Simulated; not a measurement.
## Electronic structure of CH$_{2}$AlFO (SMILES O=[CH][AlH][F]) in real space

```
atom    x (Å)    y (Å)    z (Å)
   O  -0.1664   1.9075  -0.2783
   C  -0.1472   0.7740  -0.7364
  Al   0.1362  -0.7090   0.6014
   F   0.2071  -2.2761   0.0662
   H  -0.2841   0.6411  -1.8391
   H   0.2966  -0.4017   2.1402
```

Computed with an electronic-structure code, RKS B3LYP-D4/6-31G*.

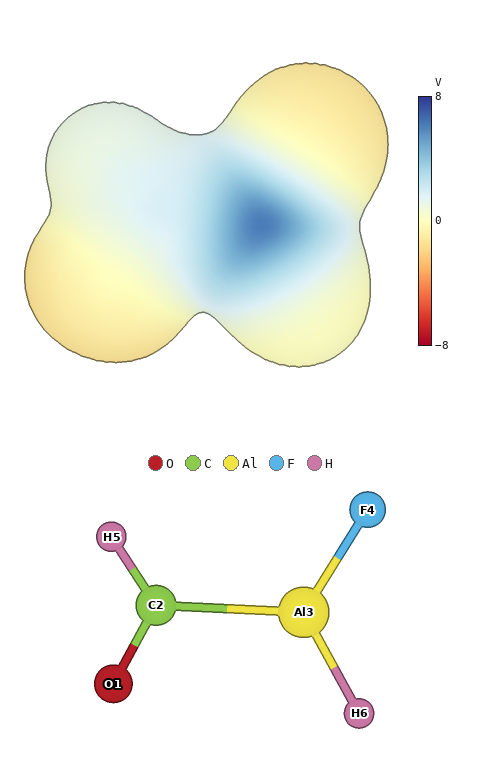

Figure 1. The electrostatic potential painted on the density surface at 0.004 e/bohr³, seen across its widest extent; red is negative and blue positive. The bare structure is drawn below in the same view.

Which sites attract a positive test charge, and which a negative one?

Answer. A positive charge is drawn to the negative regions and a negative charge to the positive ones. The most negative region (about −1.4 V) lies over O1, the most positive (about +6.0 V) over Al3. O1 is a likely acceptor of a hydrogen bond.

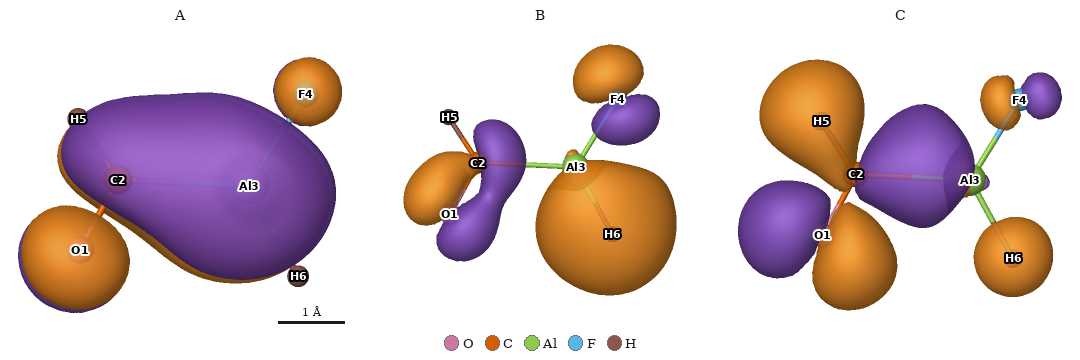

Figure 2. Three frontier orbitals at ±0.08 Å⁻³ᐟ² (orange and purple are the two phases), in no order.

Which picture is the HOMO−1, the HOMO and the LUMO?

Answer. B is the HOMO−1 (−9.51 eV). By Hirshfeld shares it lies mainly on H6 (about 45 %), Al3 (about 30 %), F4 (about 15 %) and O1 (about 10 %); it is symmetric in the molecular plane (an in-plane orbital: σ, lone-pair or in-plane π type). C is the HOMO (−6.50 eV). It lies mainly on O1 (about 50 %), C2 (about 20 %), Al3 (about 15 %) and H5 (about 10 %); it is symmetric in the molecular plane (an in-plane orbital: σ, lone-pair or in-plane π type). A is the LUMO (−2.47 eV). By Hirshfeld shares it lies mainly on Al3 (about 45 %), C2 (about 25 %) and O1 (about 20 %); it changes sign across the molecular plane (π type); π-bonding across C2–Al3; π-antibonding (a node) across O1–C2.

What is the HOMO–LUMO gap?

Answer. 4.03 eV between the orbital energies.

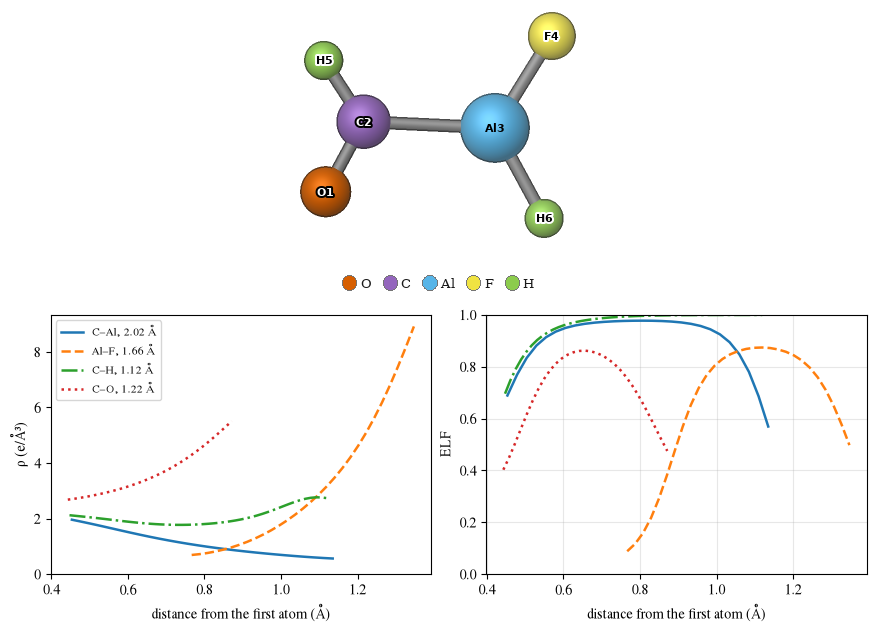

Figure 3. Electron density and electron localisation function along straight lines between neighbouring atoms. The curves leave out the atomic cores. The structure is drawn too.

What can be read from the curves?

Answer. C–Al (2.02 Å): ρ is about 0.68 e/Å³ halfway; the ELF peaks at about 1 between the atoms (a shared but strongly polarised pair).
Al–F (1.66 Å): ρ is about 0.82 e/Å³ halfway; the ELF peaks at about 0.85 in the valence shell of F, 0.5 Å from its nucleus, and is about 0.20 at the midpoint.
C–H (1.12 Å): ρ at the midpoint is about 2 e/Å³; the ELF climbs to about 1 towards the hydrogen, as it does in any bond to H (a covalent bond by its length).
C–O (1.22 Å): ρ at the midpoint is about 3.2 e/Å³; the ELF peaks at about 0.85 between the atoms; a short, multiple covalent bond.

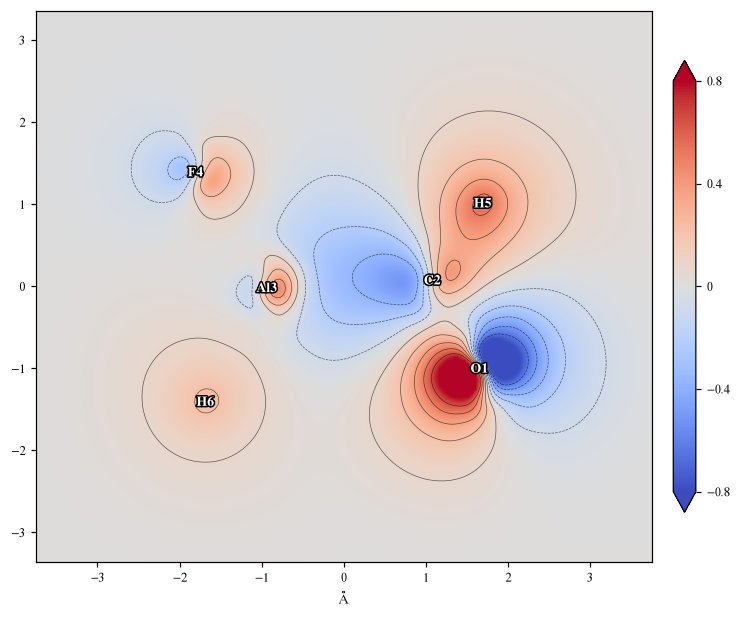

Figure 4. One frontier orbital on the molecular plane (values in Å⁻³ᐟ²; the overall sign is arbitrary).

Which orbital is it: HOMO or LUMO?

Answer. The HOMO, at −6.50 eV. By Hirshfeld shares it lies mainly on O1 (about 50 %), C2 (about 20 %), Al3 (about 15 %) and H5 (about 10 %); it is symmetric in the molecular plane (an in-plane orbital: σ, lone-pair or in-plane π type).

Timing: the B3LYP-D4/6-31G* relaxation behind this (6 atoms in its input) needed 12 s of wall time on one thread of Arm Neoverse V2. Launch command: `dft run input.yaml --threads 1 --pin off --max-ram 2048MiB --backend cpu --events-out ev --progress --plain --runs-dir out`. The host was shared, and the program was a development build.
